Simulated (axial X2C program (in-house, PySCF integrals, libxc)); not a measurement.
# Relativistic diatomic calculation for LrF

- system: LrF, single determinant with Ω = 0. The distance is the PBE0 minimum at charge 0.
- method: expectation values, HF and Kohn-Sham, two-component X2C with atomic mean-field Coulomb and Gaunt terms, Lr dyall-cv3z, F dyall-av3z (cores contracted) (axial X2C program (in-house, PySCF integrals, libxc))

## Key numbers

| quantity | value |
| --- | --- |
| outcome | converged |
| hardware | 1 thread of Arm Neoverse V2, 128 GiB of memory available, shared host |
| wall time | 5 s |
| peak memory | 0.54 GiB |

## The input
```
{"zs": [103, 9], "q": 0, "bas": ["dyall-cv3z", "dyall-av3z"], "r0": 2.25, "levels": ["PBE0", "HF", "B3LYP", "BHandHLYP", "PBE50"], "nst": 2}
```

The line is the task of a batch: nuclear charges, charge, bases, the levels to run, a first guess of the distance and further settings. This report covers the levels named above. The log is that of the reference distance, started from orbitals converged before.

Launched within a batch (the task file carries these settings):
```bash
python <driver script> task.json out
```

## Output
```
two-component X2C + atomic mean field  PBE0
basis functions 269  fitting functions 1263  grid points 5080
iter        total energy     max residual
   1     -37755.562491086     1.02e-05
   2     -37755.562491086     1.68e-05
   3     -37755.562491089     1.02e-06
   4     -37755.562491089     5.01e-07
converged
one-electron -51482.76001520  Coulomb 14143.63424039  exact exchange -151.33942888  xc functional -465.81506142  nuclear repulsion 246.63010283  atomic mean-field constant -45.91232879
```

## Expectation values by level of theory

| quantity | PBE0 | HF | B3LYP | BHandHLYP | PBE50 |
| --- | --- | --- | --- | --- | --- |
| effective field for an electron dipole moment (GV/cm) | – | – | – | – | – |
| field gradient at the first nucleus (a.u.) | −12.8 | −16.5 | −12.6 | −14.1 | −14.0 |
| field gradient at the second nucleus (a.u.) | 0.108 | 0.0471 | 0.0728 | 0.0701 | 0.114 |
| A∥/gI, first nucleus (MHz) | – | – | – | – | – |
| A∥/gI, second nucleus (MHz) | – | – | – | – | – |

Each column comes from one determinant, in a basis with contracted cores. A dash marks a value that vanishes by symmetry, wasn't computed or didn't converge. The spread over the levels shows only part of the uncertainty.

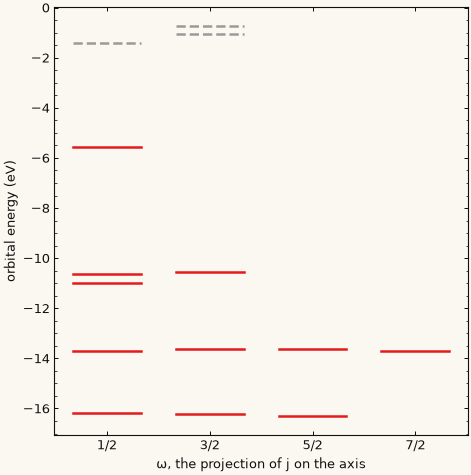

*Orbital energies (PBE0) near the frontier at 1.99 Å, filled (solid) and empty (dashed); the Kramers partners at −ω are degenerate and not drawn.*

The highest filled spinor (1/2; 72 % Lr s, 8 % F p) lies at −5.55 eV, the lowest empty one (1/2; 66 % Lr p, 30 % Lr d) at −1.43 eV.
